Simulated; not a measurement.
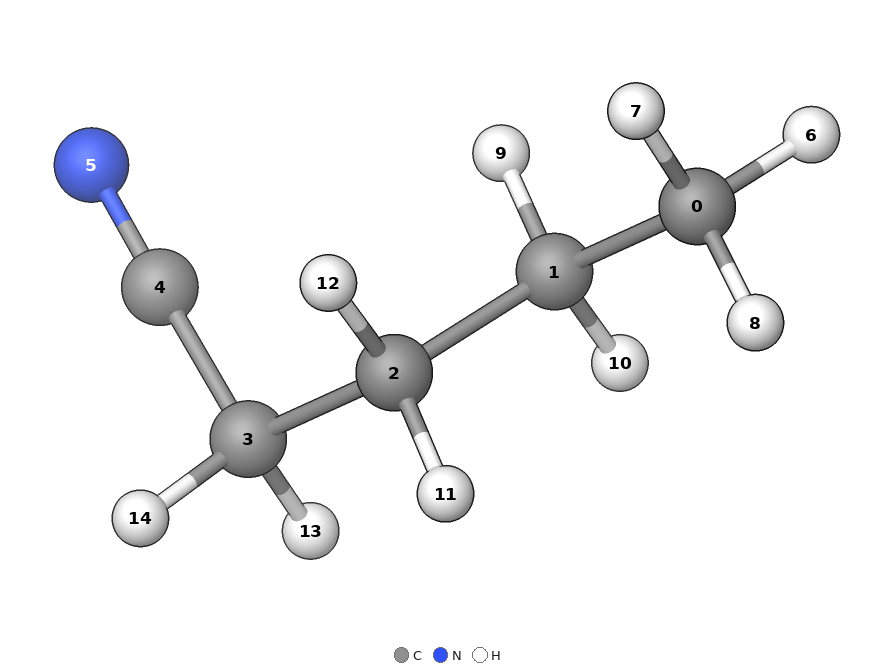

The picture shows the input geometry. Atoms are numbered from 0, in the order of the input.

Input:

```yaml
crystal:
  periodic: [false, false, false]
  atoms:
    - {symbol: C, position_ang: [-1.124967, 1.203051, -1.342418]}
    - {symbol: C, position_ang: [-0.762750, 0.355042, -0.136347]}
    - {symbol: C, position_ang: [0.541356, -0.399801, -0.328199]}
    - {symbol: C, position_ang: [0.929524, -1.258292, 0.876432]}
    - {symbol: C, position_ang: [1.161560, -0.465309, 2.073935]}
    - {symbol: N, position_ang: [1.343474, 0.180511, 3.007572]}
    - {symbol: H, position_ang: [-2.066059, 1.734045, -1.186396]}
    - {symbol: H, position_ang: [-0.352370, 1.949969, -1.543954]}
    - {symbol: H, position_ang: [-1.234259, 0.589431, -2.241096]}
    - {symbol: H, position_ang: [-0.684908, 0.989413, 0.752769]}
    - {symbol: H, position_ang: [-1.566791, -0.361504, 0.068323]}
    - {symbol: H, position_ang: [0.464953, -1.059941, -1.198079]}
    - {symbol: H, position_ang: [1.350888, 0.305719, -0.540073]}
    - {symbol: H, position_ang: [0.140143, -1.983440, 1.098487]}
    - {symbol: H, position_ang: [1.838406, -1.829693, 0.668443]}
basis:
  gaussian: {orbitals: def2-SVP}
hamiltonian: {xc: {name: revPBE}, dispersion: d3bj}
md: {timestep: 2 fs, n_steps: 30, ensemble: nvt_langevin, temperature: 500, initial_velocities: maxwell_boltzmann, friction: 0.01, seed: 261}
```

Command:

```sh
dft run in.yaml --threads 2 --pin off --events-out ev --progress --plain --max-ram 22528MiB --backend cpu
```

Output (its end):

```
mean field -6813.83077321 eV, -250.4036623352 hartree, gradient 2.3e-5 eV, S^2 0.000000; 1 other end points of the search recorded, 0 dependent functions left out
the calculation of the forces begins
reference -6813.83081616 eV, -250.4036639135 hartree; 23, 23 occupied and 106, 106 virtual orbitals, 1484 factors
md step    30: t =    60.00 fs  T =   295.5 K  F+E_penalty+E_count = -6814.63280155 eV  E_kin = 0.572909 eV  (30 SCF iters, 5 dispersion substeps)
Total energy: -6814.63284450 eV, -250.4331379114 hartree
Atom 0 at    -1.190714     1.181981    -1.267022 Å, force     3.341782    -0.370724    -3.790959 eV/Å
Atom 1 at    -0.845275     0.257167    -0.167317 Å, force    -1.786620    -2.254650     2.478249 eV/Å
Atom 2 at     0.496507    -0.465151    -0.305365 Å, force     1.161391     1.745782     1.003212 eV/Å
Atom 3 at     0.866187    -1.294784     0.993185 Å, force    -1.011822     2.065007     0.324140 eV/Å
Atom 4 at     1.000709    -0.286579     2.158349 Å, force    -0.302481    -2.261712    -1.499181 eV/Å
Atom 5 at     1.094338     0.409095     3.091403 Å, force     0.089128     0.565809     0.426999 eV/Å
Atom 6 at    -2.043682     1.755088    -1.038198 Å, force    -1.592960     1.221059     0.117175 eV/Å
Atom 7 at    -0.236853     1.899269    -1.572913 Å, force    -2.145801    -1.277028     0.887595 eV/Å
Atom 8 at    -1.340542     0.551456    -2.265102 Å, force    -0.054073     1.191976     1.547591 eV/Å
Atom 9 at    -0.913522     0.777481     0.851642 Å, force     0.373854    -0.248677    -0.885133 eV/Å
Atom 10 at    -1.716939    -0.572491    -0.026832 Å, force     1.449240     1.411648    -0.439307 eV/Å
Atom 11 at     0.524203    -1.109763    -1.177460 Å, force     0.023966    -0.466534    -0.661011 eV/Å
Atom 12 at     1.221909     0.427051    -0.480851 Å, force    -0.321719    -1.443164     0.195315 eV/Å
Atom 13 at    -0.054143    -1.945951     1.130751 Å, force     0.931793     0.174010     0.449342 eV/Å
Atom 14 at     1.807463    -1.876433     0.937521 Å, force    -0.155678    -0.052800    -0.154026 eV/Å
Dipole moment:    -0.125116    -0.407568    -0.631870 e Å
```

The calculation finished and met its thresholds.

Time and hardware: the run behind this (15 atoms in its input) took 68 s of wall time on 2 threads of AMD EPYC 7R13. The host was shared, so the time is rough. The program was a development build.
